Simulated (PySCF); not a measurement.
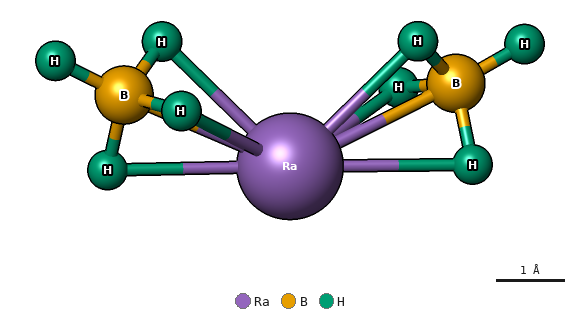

This is the input geometry for a relaxation of RaB$_{2}$H$_{8}$. The picture is a ball-and-stick view, seen at a tilt.

The start is a saddle point found before, displaced along its imaginary mode.

Method: RKS PBE0, Ra CRENBL with ECP78, B def2-SVP, H def2-SVP; non-relativistic Hamiltonian with scalar-relativistic core potentials; density fitting (PySCF).

Input
```
mol = gto.M(atom='''
Ra    -0.00000    -0.00000    -0.13340
B      2.60972     0.00604     1.00601
H      3.69511     0.02522     1.54820
H      1.76674    -0.64736     1.71132
H      2.66564    -0.53809    -0.14823
H      2.15488     1.19335     0.85823
B     -2.60971    -0.00599     1.00601
H     -3.69511    -0.02514     1.54820
H     -1.76663     0.64720     1.71149
H     -2.66559     0.53840    -0.14817
H     -2.15502    -1.19339     0.85800''',
    basis={'Ra': 'CRENBL', 'B': 'def2-SVP', 'H': 'def2-SVP'},
    ecp={'Ra': 'CRENBL'},
    charge=0, spin=0)
mf = dft.RKS(mol, xc='PBE0')
mf.grids.atom_grid = (50, 194)  # f atoms: at least (60, 302), unpruned
mf = mf.density_fit()  # Ra AutoAux, B def2-universal-JKFIT, H def2-universal-JKFIT
mf.conv_tol = 1e-08; mf.max_cycle = 55
mf.kernel(dm0)
# quasi-Newton relaxation in Cartesian coordinates to a largest gradient under 0.00045 Eh/bohr, steps kept in the point group
```

Launched with:
```bash
OMP_NUM_THREADS=2 python run.py
```

What does the optimiser find from here?

The largest moves after the best rigid fit, 0.026 Å, are those of H4, H5, H9 and H10. Largest moves by element: H 0.026 Å, B 0.002 Å. Ra stays in place. Some distances before and after: B2–H5 1.277 → 1.254 Å, B2–H4 1.279 → 1.256 Å, Ra1–H10 2.719 → 2.709 Å, Ra1–H4 2.635 → 2.626 Å. After 5 geometry steps the energy has fallen by 3.03 kJ/mol. The largest force component goes from 0.4 to 0.011 eV/Å. The run took 21 s on 2 threads of Arm Neoverse V1 (shared host), peak memory 2 GiB.

Step by step:

```json
{"step": "0", "E − E(0), kJ/mol": "0.00", "largest force component, eV/Å": "0.4028"}
{"step": "1", "E − E(0), kJ/mol": "-2.66", "largest force component, eV/Å": "0.1384"}
{"step": "2", "E − E(0), kJ/mol": "-3.01", "largest force component, eV/Å": "0.0349"}
{"step": "3", "E − E(0), kJ/mol": "-3.02", "largest force component, eV/Å": "0.0307"}
{"step": "4", "E − E(0), kJ/mol": "-3.03", "largest force component, eV/Å": "0.0164"}
{"step": "5", "E − E(0), kJ/mol": "-3.03", "largest force component, eV/Å": "0.0106"}
```

The structure at the end:

```xyz
11

Ra    0.0000    0.0000   -0.1333
B     2.6118    0.0060    1.0063
H     3.6982    0.0228    1.5468
H     1.7788   -0.6385    1.6899
H     2.6580   -0.5214   -0.1301
H     2.1555    1.1684    0.8626
B    -2.6118   -0.0059    1.0063
H    -3.6981   -0.0227    1.5468
H    -1.7787    0.6383    1.6900
H    -2.6579    0.5217   -0.1300
H    -2.1557   -1.1684    0.8624
```
